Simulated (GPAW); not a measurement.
**1 ML V on Os(0001), fcc site, 1 substrate layers: a ladder in the smearing**

Two starts of 1 ML V on Os(0001), fcc site, 1 substrate layers are run at each rung of the smearing. Which rung is enough?

Program: GPAW 26.7.0. Level of theory: revPBE; plane waves with GPAW's PAW setups, scalar-relativistic. Results are calculated unless marked as measured.

## (1) Starting point

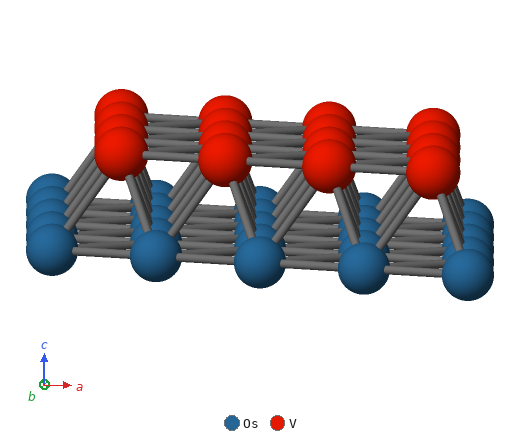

Start, viewed nearly edge on; osmium blue, vanadium red. 4×4×1 cells are drawn. Some periodic images of atoms are drawn too.

The cell holds 2 atoms: 1 Os and 1 V. Cell: a = 2.734 Å, b = 2.734 Å, c = 16.199 Å, α = 90.0°, β = 90.0°, γ = 120.0°. pseudomorphic film on the substrate's lattice, hard-sphere layer spacings, unrelaxed, 14 A of vacuum. Vacuum lies along c.

## (2) Rung 1 (width 0.4 eV), start ferro ++

A wide smearing converges easily but acts like a high temperature on the moments; each rung narrows it.

The input, order1.py:

```python
import json
import numpy as np
from ase import Atoms
from ase.parallel import paropen, parprint
from gpaw import GPAW

atoms = Atoms(['Os', 'V'],
    cell=[[2.7341, 0.0, 0.0],
         [-1.36705, 2.3678, 0.0],
         [0.0, 0.0, 16.199171]],
    scaled_positions=[[0.0, 0.0, 0.432121],
         [0.666667, 0.333333, 0.567879]],
    pbc=True,
    magmoms=[1.0, 1.5])
atoms.calc = GPAW(mode={'name': 'pw', 'ecut': 550},
    xc='revPBE',
    kpts={'size': (12, 12, 1), 'gamma': True},
    occupations={'name': 'fermi-dirac', 'width': 0.4},
    convergence={'density': 1e-05, 'energy': 1e-05},
    maxiter=200,
    symmetry={'tolerance': 1e-4},
    txt='order1.txt')
e = atoms.get_potential_energy(force_consistent=True)
res = {'free_energy': e, 'energy_sigma0': atoms.get_potential_energy(), 'fermi_energy': atoms.calc.get_fermi_level()}
res['moments'] = atoms.get_magnetic_moments().tolist()
res['total'] = atoms.get_magnetic_moment()
parprint('site moments (muB):', np.round(res['moments'], 3))
parprint(f"total moment: {res['total']:.3f} muB")
parprint(f'free energy: {e:.6f} eV')
atoms.calc.write('order1.gpw')
with paropen('results.json', 'w') as f:
    json.dump(res, f)
```

Run with:

```
> OMP_NUM_THREADS=1 mpirun -n 2 gpaw python order1.py > order1.log
```

Numbers of over 12 decimals in the logs are rounded to 6 here.

The log of the run:

```text
site moments (muB): [-0. -0.]
total moment: -0.000 muB
free energy: -17.696367 eV

--- order1.txt ---
Input parameters:
  mode=PW(ecut=550),
  convergence={'density': 1e-05, 'energy': 1e-05},
  kpts=MonkhorstPack(size=(12, 12, 1), gamma=True),
  maxiter=200,
  occupations=Occupations(name='fermi-dirac', width=0.4),
  symmetry=Symmetry(tolerance=0.0001),
  xc=XC(name='revPBE')

Diagonalizing LCAO Hamiltonian
Converting LCAO to pw mode

           V

       Os

Atoms  # Å, Bohr magnetons
|   | symbol |        x |        y |        z |    initial magnetic moments |
|---|--------|----------|----------|----------|-----------------------------|
| 0 |     Os | 0.000000 | 0.000000 | 7.000002 | ( 0.0000,  0.0000,  1.0000) |
| 1 |      V | 1.367051 | 0.789266 | 9.199169 | ( 0.0000,  0.0000,  1.5000) |

Unit cell  # Å
| periodic |         x |        y |         z |   lengths |     angles |
|----------|-----------|----------|-----------|-----------|------------|
|      yes |  2.734100 | 0.000000 |  0.000000 |  2.734100 |  90.000000 |
|      yes | -1.367050 | 2.367800 |  0.000000 |  2.734100 |  90.000000 |
|      yes |  0.000000 | 0.000000 | 16.199171 | 16.199171 | 120.000001 |

Number of symmetries: 6

BZ-sampling:
  Number of BZ points: 144
  Number of IBZ points: 19

  Monkhorst-Pack size: [12, 12, 1]
  Monkhorst-Pack shift: [0.041667, 0.041667, 0.0]

Plane wave coefficients: 3092
Cutoff: 550.0 eV

Spin-components: 2 (collinear spins)
Bands:           22
Projectors:      12
Spin-degeneracy: 1
Datatype:        complex128

Parallelization:
  kpt:    2
  domain: 1
  band:   1

Density:
  Valence electrons: 27.0
  Components: 2
  Grid points: [15 15 90]
  Charge: 0.0  # |e|

Potential:
  Grid points: [15 15 90]

[... setups left out ...]
Reference energy: -494757.820262  # eV

eigensolver:
  PPCG
  Converge bands: occupied
  niter=2

density mixing:
  MSR1-Mixer
  Pratt-step length: 0.05
  Maximum mixing coefficient: 0.75
  Old densities: 10
  SVD Regularization: 0.005
  Good broyden scale: 1.0
  Trust region scale: 1.0
  Backstep threshold: 4.0
  History deletion threshold: 6.0
  Fourier metric: weight=20.0, sigma=0.015

occupation numbers:
  Fermi-Dirac:
    width: 0.4000  # eV

poisson solver:
  ecut: 4400.0  # eV

xc functional:
  name: revPBE with 2 nearest neighbor stencil

convergence criteria:
- Maximum integral of absolute [dens]ity change: 1e-05 electrons / valence electron
- Maximum [total energy] change in last 3 cyles: 1e-05 eV / valence electron
- Maximum integral of absolute [eigenst]ate change: 4e-08 eV^2 / valence electron
maximum number of iterations: 200

SCF iterations
|iter     |      energy | eigst |  dens |  magmom |
|---------|-------------|-------|-------|---------|
|iter:   1|       0s |  -17.941097 | +0.50 |       |  +2.5055|
|iter:   2|       1s |  -17.602605 | -0.91 | -0.85 |  +2.4474|
|iter:   3|       2s |  -17.130599 | -1.79 | -0.91 |  +2.3996|
|iter:   4|       4s |  -16.788138 | -1.28 | -1.01 |  +2.2024|
|iter:   5|       5s |  -16.734070 | -1.84 | -1.15 |  +1.9635|
|iter:   6|       6s |  -16.758216 | -2.21 | -1.30 |  +1.5921|
|iter:   7|       8s |  -16.800834 | -2.65 | -1.51 |  +1.2489|
|iter:   8|       9s |  -16.828068 | -2.58 | -1.70 |  +0.7843|
|iter:   9|      10s |  -16.826901 | -2.94 | -1.89 |  +0.5963|
|iter:  10|      11s |  -16.828430 | -3.14 | -1.99 |  +0.3372|
|iter:  11|      13s |  -16.827677 | -3.56 | -2.21 |  +0.1715|
|iter:  12|      14s |  -16.828571 | -3.81 | -2.44 |  +0.0423|
|iter:  13|      15s |  -16.829156 | -4.19 | -2.77 |  -0.0105|
|iter:  14|      16s |  -16.829023 | -5.07 | -3.16 |  -0.0050|
|iter:  15|      18s |  -16.829122c| -5.95 | -3.60 |  -0.0050|
|iter:  16|      19s |  -16.829082c| -6.32 | -3.87 |  -0.0030|
|iter:  17|      20s |  -16.829091c| -6.96 | -4.30 |  -0.0015|
|iter:  18|      21s |  -16.829093c| -7.63c| -4.67 |  -0.0008|
|iter:  19|      22s |  -16.829090c| -7.54c| -4.91 |  -0.0003|
|iter:  20|      23s |  -16.829091c| -7.70c| -5.01c|  -0.0002|

Converged in 20 steps
Energy contributions relative to reference atoms: (reference = -494757.820262)

Energy contributions:
  Kinetic:         -11.592334
  Coulomb:           8.572159
  Zero:             -0.028405
  External:          0.000000
  Xc:              -12.913235
  Entropy:          -1.734551
  Spinorbit:         0.000000
  ----------------------------
  Free energy:     -17.696367
  Extrapolated:    -16.829091

dipole moment: (-2.440773, -9.833640, 0.024529)  # |e|*Ang

Total magnetic moment: (0.000000, 0.000000, -0.000235)

Local magnetic moments
|        x |        y |         z |
|----------|----------|-----------|
| 0.000000 | 0.000000 | -0.000002 |  # Os   0
| 0.000000 | 0.000000 | -0.000127 |  # V    1

Fermi level: -0.016
Eigenvalues  # (at kpt = [-0.000, -0.000, 0.000])
| band index |      eig [eV] | occ [0-1] |      eig [eV] | occ [0-1] |
|------------|---------------|-----------|---------------|-----------|
|          0 |       -64.294 |     1.000 |       -64.294 |     1.000 |
|        ... |               |           |               |           |
|          5 |       -37.740 |     1.000 |       -37.740 |     1.000 |
|          6 |       -37.740 |     1.000 |       -37.740 |     1.000 |
|          7 |        -7.780 |     1.000 |        -7.780 |     1.000 |
|          8 |        -4.865 |     1.000 |        -4.865 |     1.000 |
|          9 |        -1.903 |     0.991 |        -1.903 |     0.991 |
|         10 |        -1.903 |     0.991 |        -1.903 |     0.991 |
|         11 |        -1.740 |     0.987 |        -1.740 |     0.987 |
|         12 |        -0.468 |     0.756 |        -0.468 |     0.756 |
|         13 |         0.002 |     0.489 |         0.002 |     0.489 |
|         14 |         0.002 |     0.489 |         0.002 |     0.489 |
|         15 |         0.478 |     0.226 |         0.477 |     0.226 |
|         16 |         1.133 |     0.054 |         1.133 |     0.054 |
|         17 |         1.133 |     0.054 |         1.133 |     0.054 |
|         18 |         2.182 |     0.004 |         2.182 |     0.004 |
|         19 |         2.182 |     0.004 |         2.182 |     0.004 |
|         20 |         4.332 |     0.000 |         4.331 |     0.000 |
|         21 |         4.702 |     0.000 |         4.701 |     0.000 |

No gap
No difference between direct/indirect transitions
```

Run time: 28 s. Hardware: 2 MPI ranks of Intel Xeon Platinum 8488C (Sapphire Rapids), shared host; peak memory 0.48 GiB; 56 s of CPU time.

Spin moment in the augmentation sphere by atom:

```tsv
atom	spin moment in the augmentation sphere (μB)
Os1	0.0000
V2	-0.0001
```

Read from the output:

```
final state : non-magnetic
```

After 20 cycles the seed has died away: no moment is left.

## (3) Rung 1 (width 0.4 eV), start antiferro q=(0,1/2,0) +-+-

The second start gives the energy difference between the two end states, the quantity that is followed up the ladder. Its q is in fractions of the reciprocal vectors of the first run's cell.

The input, order2.py:

```python
import json
import numpy as np
from ase import Atoms
from ase.parallel import paropen, parprint
from gpaw import GPAW

atoms = Atoms(['Os', 'Os', 'V', 'V'],
    cell=[[2.7341, 0.0, 0.0],
         [-2.7341, 4.7356, 0.0],
         [0.0, 0.0, 16.199171]],
    scaled_positions=[[0.0, 0.0, 0.432121],
         [0.0, 0.5, 0.432121],
         [0.666667, 0.1666665, 0.567879],
         [0.666667, 0.6666665, 0.567879]],
    pbc=True,
    magmoms=[1.0, -1.0, 1.5, -1.5])
atoms.calc = GPAW(mode={'name': 'pw', 'ecut': 550},
    xc='revPBE',
    kpts={'size': (12, 6, 1), 'gamma': True},
    occupations={'name': 'fermi-dirac', 'width': 0.4},
    convergence={'density': 1e-05, 'energy': 1e-05},
    maxiter=200,
    symmetry={'tolerance': 1e-4},
    txt='order2.txt')
e = atoms.get_potential_energy(force_consistent=True)
res = {'free_energy': e, 'energy_sigma0': atoms.get_potential_energy(), 'fermi_energy': atoms.calc.get_fermi_level()}
res['moments'] = atoms.get_magnetic_moments().tolist()
res['total'] = atoms.get_magnetic_moment()
parprint('site moments (muB):', np.round(res['moments'], 3))
parprint(f"total moment: {res['total']:.3f} muB")
parprint(f'free energy: {e:.6f} eV')
atoms.calc.write('order2.gpw')
with paropen('results.json', 'w') as f:
    json.dump(res, f)
```

Run with:

```
> OMP_NUM_THREADS=1 mpirun -n 2 gpaw python order2.py > order2.log
```

The log of the run:

```text
site moments (muB): [ 0. -0.  0. -0.]
total moment: 0.000 muB
free energy: -35.392427 eV

--- order2.txt ---
Input parameters:
  mode=PW(ecut=550),
  convergence={'density': 1e-05, 'energy': 1e-05},
  kpts=MonkhorstPack(size=(12, 6, 1), gamma=True),
  maxiter=200,
  occupations=Occupations(name='fermi-dirac', width=0.4),
  symmetry=Symmetry(tolerance=0.0001),
  xc=XC(name='revPBE')

Diagonalizing LCAO Hamiltonian
Converting LCAO to pw mode

            V
               V

        Os
           Os

Atoms  # Å, Bohr magnetons
|   | symbol |         x |        y |        z |    initial magnetic moments |
|---|--------|-----------|----------|----------|-----------------------------|
| 0 |     Os |  0.000000 | 0.000000 | 7.000002 | ( 0.0000,  0.0000,  1.0000) |
| 1 |     Os | -1.367050 | 2.367800 | 7.000002 | ( 0.0000,  0.0000, -1.0000) |
| 2 |      V |  1.367051 | 0.789266 | 9.199169 | ( 0.0000,  0.0000,  1.5000) |
| 3 |      V |  0.000001 | 3.157066 | 9.199169 | ( 0.0000,  0.0000, -1.5000) |

Number of symmetries: 1

BZ-sampling:
  Number of BZ points: 72
  Number of IBZ points: 38

  Monkhorst-Pack size: [12, 6, 1]
  Monkhorst-Pack shift: [0.041667, 0.083333, 0.0]

Plane wave coefficients: 6184
Cutoff: 550.0 eV

Spin-components: 2 (collinear spins)
Bands:           37
Projectors:      24
Spin-degeneracy: 1
Datatype:        complex128

Parallelization:
  kpt:    2
  domain: 1
  band:   1

Density:
  Valence electrons: 54.0
  Components: 2
  Grid points: [15 30 90]
  Charge: 0.0  # |e|

Potential:
  Grid points: [15 30 90]

[... setups left out ...]
Reference energy: -989515.640524  # eV

convergence criteria:
[...]
|iter:  68|     465s |  -33.659077c| -7.41c| -6.04c|  +0.0000|

Converged in 68 steps
Energy contributions relative to reference atoms: (reference = -989515.640524)

Energy contributions:
  Kinetic:         -23.195009
  Coulomb:          17.152156
  Zero:             -0.056750
  External:          0.000000
  Xc:              -25.826123
  Entropy:          -3.466701
  Spinorbit:         0.000000
  ----------------------------
  Free energy:     -35.392427
  Extrapolated:    -33.659077

dipole moment: (-4.881529, -19.667306, 0.049059)  # |e|*Ang

Total magnetic moment: (0.000000, 0.000000, 0.000001)

Local magnetic moments
|        x |        y |         z |
|----------|----------|-----------|
| 0.000000 | 0.000000 |  0.000026 |  # Os   0
| 0.000000 | 0.000000 | -0.000026 |  # Os   1
| 0.000000 | 0.000000 |  0.000384 |  # V    2
| 0.000000 | 0.000000 | -0.000383 |  # V    3

Fermi level: -0.016
Eigenvalues  # (at kpt = [-0.000, 0.000, 0.000])
| band index |      eig [eV] | occ [0-1] |      eig [eV] | occ [0-1] |
|------------|---------------|-----------|---------------|-----------|
|          0 |       -64.293 |     1.000 |       -64.293 |     1.000 |
|        ... |               |           |               |           |
|         17 |        -4.275 |     1.000 |        -4.275 |     1.000 |
|         18 |        -2.883 |     0.999 |        -2.883 |     0.999 |
|         19 |        -1.903 |     0.991 |        -1.903 |     0.991 |
|         20 |        -1.903 |     0.991 |        -1.903 |     0.991 |
[...]
|         30 |         1.133 |     0.054 |         1.133 |     0.054 |
|         31 |         1.133 |     0.054 |         1.133 |     0.054 |
|         32 |         1.925 |     0.008 |         1.925 |     0.008 |
|        ... |               |           |               |           |
|         36 |         2.878 |     0.001 |         2.878 |     0.001 |

No gap
No difference between direct/indirect transitions
```

Elapsed: 8 min, on 2 MPI ranks; peak memory 0.89 GiB.

Spin moment in the augmentation sphere by atom:

```tsv
atom	spin moment in the augmentation sphere (μB)
Os1	0.0000
Os2	0.0000
V3	0.0004
V4	-0.0004
```

Read from the output:

```
final state : non-magnetic
```

This start lies +0.1 meV a seeded atom from the first; its moments have collapsed.

## (4) Rung 2 (width 0.2 eV), start ferro ++

order1.py is the script of step 2 with these lines changed:

```diff
@@ -17,3 +17,3 @@
     kpts={'size': (12, 12, 1), 'gamma': True},
-    occupations={'name': 'fermi-dirac', 'width': 0.4},
+    occupations={'name': 'fermi-dirac', 'width': 0.2},
     convergence={'density': 1e-05, 'energy': 1e-05},
```

Run with:

```
> OMP_NUM_THREADS=1 mpirun -n 2 gpaw python order1.py > order1.log
```

The log of the run:

```text
site moments (muB): [-0.029  0.605]
total moment: 0.813 muB
free energy: -17.007368 eV

--- order1.txt ---
Input parameters:
  mode=PW(ecut=550),
  convergence={'density': 1e-05, 'energy': 1e-05},
  kpts=MonkhorstPack(size=(12, 12, 1), gamma=True),
  maxiter=200,
  occupations=Occupations(name='fermi-dirac', width=0.2),
  symmetry=Symmetry(tolerance=0.0001),
  xc=XC(name='revPBE')

Diagonalizing LCAO Hamiltonian
[...]
|          8 |        -4.934 |     1.000 |        -4.611 |     1.000 |
|          9 |        -1.793 |     1.000 |        -1.794 |     1.000 |
[...]
|         18 |         2.030 |     0.000 |         2.478 |     0.000 |
|         19 |         2.030 |     0.000 |         2.478 |     0.000 |
|         20 |         4.238 |     0.000 |         4.373 |     0.000 |
|         21 |         4.661 |     0.000 |         4.733 |     0.000 |

No gap
No difference between direct/indirect transitions

[key lines of the parts left out:]
Free energy:     -17.007368
Converged in 22 steps
dipole moment: (-2.434306, -9.839773, 0.028427)  # |e|*Ang
Fermi level: 0.030
```

It took 30 s on 2 MPI ranks; peak memory 0.48 GiB.

Numbers from this step:

- magnetization: 0.8127 μB
- final state: ferromagnetic
- largest moment: 0.6052 μB

The moments seeded on 1 Os atom fell under 0.15 μB.

The largest moment moves by +0.61 μB from rung 1, at 1.1 times its CPU time.

## (5) Rung 2 (width 0.2 eV), start antiferro q=(0,1/2,0) +-+-

order2.py is the script of step 3 with these lines changed:

```diff
@@ -19,3 +19,3 @@
     kpts={'size': (12, 6, 1), 'gamma': True},
-    occupations={'name': 'fermi-dirac', 'width': 0.4},
+    occupations={'name': 'fermi-dirac', 'width': 0.2},
     convergence={'density': 1e-05, 'energy': 1e-05},
```

Run with:

```
> OMP_NUM_THREADS=1 mpirun -n 2 gpaw python order2.py > order2.log
```

The log of the run:

```text
site moments (muB): [-0.     0.    -0.001 -0.   ]
total moment: -0.001 muB
free energy: -34.007252 eV

--- order2.txt ---
Input parameters:
  mode=PW(ecut=550),
  convergence={'density': 1e-05, 'energy': 1e-05},
  kpts=MonkhorstPack(size=(12, 6, 1), gamma=True),
  maxiter=200,
  occupations=Occupations(name='fermi-dirac', width=0.2),
  symmetry=Symmetry(tolerance=0.0001),
  xc=XC(name='revPBE')

[...]
|         20 |        -1.815 |     1.000 |        -1.815 |     1.000 |
[...]
|         30 |         1.195 |     0.003 |         1.194 |     0.003 |
|         31 |         1.195 |     0.003 |         1.194 |     0.003 |
|         32 |         1.967 |     0.000 |         1.966 |     0.000 |
|        ... |               |           |               |           |
|         36 |         2.929 |     0.000 |         2.928 |     0.000 |

No gap
No difference between direct/indirect transitions

[key lines of the parts left out:]
Free energy:     -34.007252
Converged in 34 steps
dipole moment: (-4.860953, -19.682822, 0.044199)  # |e|*Ang
Fermi level: 0.005
```

It took 5 min on 2 MPI ranks; peak memory 0.85 GiB; 10 min of CPU time.

This step gave:

```yaml
final_state: non-magnetic
```

This start lies +1.9 meV a seeded atom from the first, a change of +1.8 meV since rung 1; its moments have collapsed.

## (6) Rung 3 (width 0.1 eV), start ferro ++

order1.py is the script of step 4 with these lines changed:

```diff
@@ -17,3 +17,3 @@
     kpts={'size': (12, 12, 1), 'gamma': True},
-    occupations={'name': 'fermi-dirac', 'width': 0.2},
+    occupations={'name': 'fermi-dirac', 'width': 0.1},
     convergence={'density': 1e-05, 'energy': 1e-05},
```

Run with:

```
> OMP_NUM_THREADS=1 mpirun -n 2 gpaw python order1.py > order1.log
```

The log of the run:

```text
site moments (muB): [-0.051  1.062]
total moment: 1.419 muB
free energy: -16.842519 eV

--- order1.txt ---
Input parameters:
  mode=PW(ecut=550),
  convergence={'density': 1e-05, 'energy': 1e-05},
  kpts=MonkhorstPack(size=(12, 12, 1), gamma=True),
  maxiter=200,
  occupations=Occupations(name='fermi-dirac', width=0.1),
  symmetry=Symmetry(tolerance=0.0001),
  xc=XC(name='revPBE')

Diagonalizing LCAO Hamiltonian
[...]
|          8 |        -5.023 |     1.000 |        -4.448 |     1.000 |
|          9 |        -1.755 |     1.000 |        -1.709 |     1.000 |
[...]
|         18 |         1.964 |     0.000 |         2.725 |     0.000 |
|         19 |         1.964 |     0.000 |         2.725 |     0.000 |
|         20 |         4.142 |     0.000 |         4.416 |     0.000 |
|         21 |         4.666 |     0.000 |         4.792 |     0.000 |

No gap
No difference between direct/indirect transitions

[key lines of the parts left out:]
Free energy:     -16.842519
Converged in 18 steps
dipole moment: (-2.440427, -9.836152, 0.043124)  # |e|*Ang
Fermi level: 0.096
```

Elapsed: 25 s, on 2 MPI ranks; peak memory 0.48 GiB.

Numbers from this step:

```
magnetization  : 1.419 μB
final state    : ferromagnetic
largest moment : 1.062 μB
```

The moments seeded on 1 Os atom fell under 0.15 μB.

The largest moment moves by +0.46 μB from rung 2, at 0.85 times its CPU time.

## (7) Rung 3 (width 0.1 eV), start antiferro q=(0,1/2,0) +-+-

order2.py is the script of step 5 with these lines changed:

```diff
@@ -19,3 +19,3 @@
     kpts={'size': (12, 6, 1), 'gamma': True},
-    occupations={'name': 'fermi-dirac', 'width': 0.2},
+    occupations={'name': 'fermi-dirac', 'width': 0.1},
     convergence={'density': 1e-05, 'energy': 1e-05},
```

Run with:

```
> OMP_NUM_THREADS=1 mpirun -n 2 gpaw python order2.py > order2.log
```

The log of the run:

```text
site moments (muB): [ 0.01  -0.01   0.906 -0.905]
total moment: 0.000 muB
free energy: -33.599635 eV

--- order2.txt ---
Input parameters:
  mode=PW(ecut=550),
  convergence={'density': 1e-05, 'energy': 1e-05},
  kpts=MonkhorstPack(size=(12, 6, 1), gamma=True),
  maxiter=200,
  occupations=Occupations(name='fermi-dirac', width=0.1),
  symmetry=Symmetry(tolerance=0.0001),
  xc=XC(name='revPBE')

[...]
|         20 |        -1.774 |     1.000 |        -1.774 |     1.000 |
[...]
|         30 |         1.162 |     0.000 |         1.162 |     0.000 |
|         31 |         1.277 |     0.000 |         1.277 |     0.000 |
|         32 |         1.813 |     0.000 |         1.813 |     0.000 |
|        ... |               |           |               |           |
|         36 |         3.028 |     0.000 |         3.028 |     0.000 |

No gap
No difference between direct/indirect transitions

[key lines of the parts left out:]
Free energy:     -33.599635
Converged in 32 steps
dipole moment: (-4.877367, -19.681789, 0.041063)  # |e|*Ang
Fermi level: 0.020
```

The job ended after 4.8 min (2 MPI ranks; peak memory 0.89 GiB).

This step gave:

* magnetization: 0 μB
* final state: antiferromagnetic
* largest moment: 0.9056 μB

The moments seeded on 2 Os atoms fell under 0.15 μB.

This start lies +21.4 meV a seeded atom from the first, a change of +19.5 meV since rung 2; its largest moment is 0.906 μB.

(Continued in part 2 of 2.)

[Logs and program files are shortened in this print: banners, set-up blocks, solver, clock and traceback lines can be left out without a mark of their own.]

[Logs are printed without paths, hosts, clocks, repeated set-up lines and the standing remarks that a program may print on its own settings, such as how far it seeks lower states.]

[Hosts, paths, dates, database ids (printed as entryN), source tags and the programs' standing remarks are cut or masked in the printed files.]

[Where a cell is said to come from a database of computed structures, the database is the Materials Project.]
